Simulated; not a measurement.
NiMoIrPdW

```
Ni Mo Pd Ir W
1.0
     2.70647    0.00000    0.00000
     0.00000    2.70647    0.00000
     0.00000    0.00000   19.30536
Ni Mo Pd Ir W
2 2 2 2 2
Direct
  0.00000 0.00000 0.19926
  0.50000 0.50000 0.69926
  0.50000 0.50000 0.11001
  0.00000 0.00000 0.61001
  0.50000 0.50000 0.29274
  0.00000 0.00000 0.79274
  0.00000 0.00000 0.39856
  0.50000 0.50000 0.89856
  0.50000 0.50000 0.49546
  0.00000 0.00000 0.99546
```

Space group I4mm; a generated structure, not necessarily the stable one; the program warned that a starting moment wasn't kept; spin-polarised, but the moments vanished.

Level of theory: Kohn-Sham DFT of a periodic cell, r2SCAN with rVV10, built-in PAW.

> Predict the valence pseudo-density and electron localisation function between the atoms.

Ni–Ni (2.71 Å): the density is about 0.26 e/Å³ at the midpoint; the ELF is about 0.25 at the midpoint; no localised pair shows between them.
Mo–Mo (2.71 Å): ρ is about 0.4 e/Å³ halfway; the ELF is about 0.30 at the midpoint; no shared electron pair shows on this line.
Pd–Pd (2.71 Å): the density is about 0.32 e/Å³ at the midpoint; the ELF is about 0.20 at the midpoint; no localised pair shows between them.

> Does the calculation make it a metal, or give it a gap?

It is metallic or semimetallic at this level of theory: no gap opens.

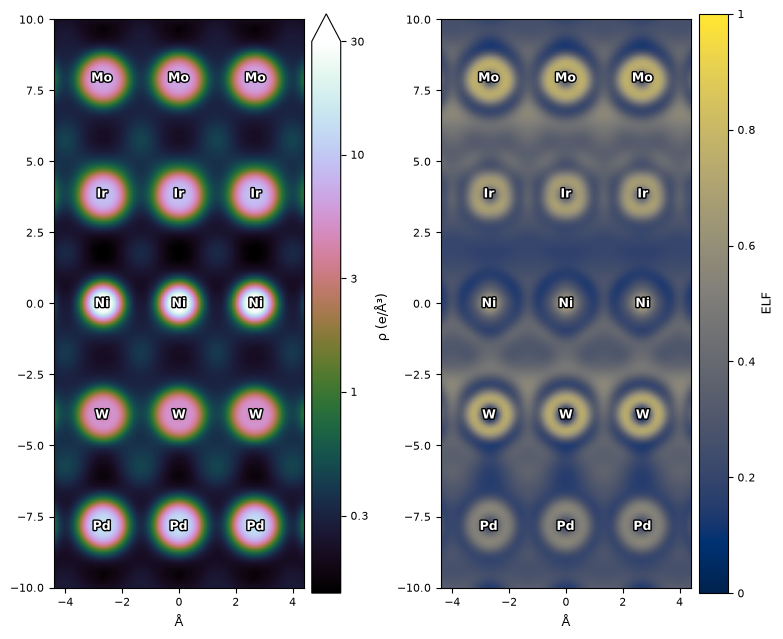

Computed valence pseudo-density and electron localisation function on the (100) plane of the conventional cell, in this order. 

Core electrons are frozen (PAW), and the valence fields are smoothed inside the atomic spheres.

A run of the calculation behind this (5 atoms in its input) took 7.3 min of wall time on 8 threads of Arm Neoverse V1, with a peak memory of 1.4 GiB. Command: `dft run input.yaml --threads 8 --pin off --max-ram 20480MiB --backend cpu --events-out ev --progress --plain --runs-dir out`. The host was shared with other jobs. The program was a development build.
